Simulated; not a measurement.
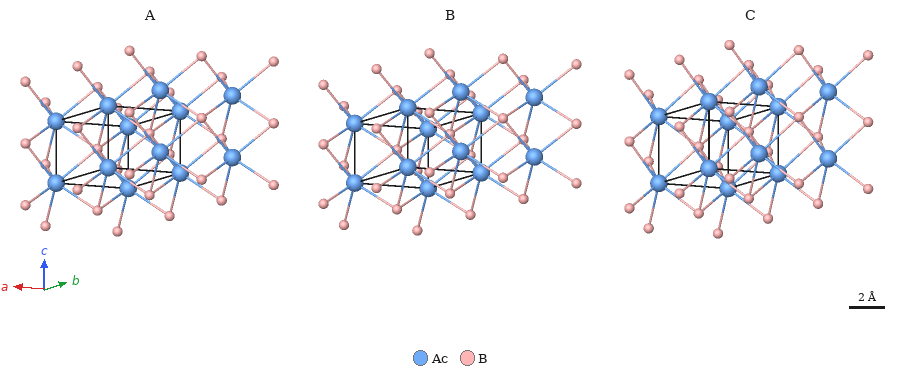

3 geometries from one relaxation of a crystal of AcB (built on the WC type) (coarse preliminary run), in shuffled order. Style: ball-and-stick. Shown: the cell of the calculation, repeated 1 × 2 × 1 with one cell outlined, from a free direction.

All numbers below come from DFT PBEsol, scalar-relativistic, plane waves, PAW. Set-up: plane-wave cutoff 600 eV; k-point mesh 6 × 6 × 6; occupations gaussian; smearing width 0.05 eV; no spin polarisation; cell relaxed at fixed volume; force threshold 0.04 eV/Å; at most 40 steps.

Order the frames from highest to lowest energy.

Answer. C, A, B. They are steps 0, 2, 6, at +39.4 meV per atom, +10.7 meV per atom relative to the last. Over 5 accepted moves (6 points after the start) the energy falls by 39.4 meV per atom. All forces vanish by symmetry, so only the cell relaxes. Pressure: −7.71 GPa at the start and −7.95 GPa at the end. At 1 point the geometry stayed and the basis and grid were re-selected for the new cell (energy shift of less than 0.05 meV per atom at most each time). No atom moves by more than 0.005 Å relative to the cell. The drawn cell changes at constant volume: a = b 4.102 → 4.347 Å (+6.0 %), c 4.003 → 3.565 Å (−10.9 %). Near-neighbour distances that change, for instance: Ac–Ac 4.003 → 3.565 Å, Ac–B 3.101 → 3.078 Å. Bond angles that change, for instance: Ac–B–Ac 80.4° → 70.8°, B–Ac–B 80.4° → 70.8°, B–Ac–B 82.8° → 89.8°. The space group stays P-6m2 (No. 187). Cost: 9.4 s on 4 threads of Arm Neoverse V2, with other jobs on the host, peak memory 0.51 GiB.
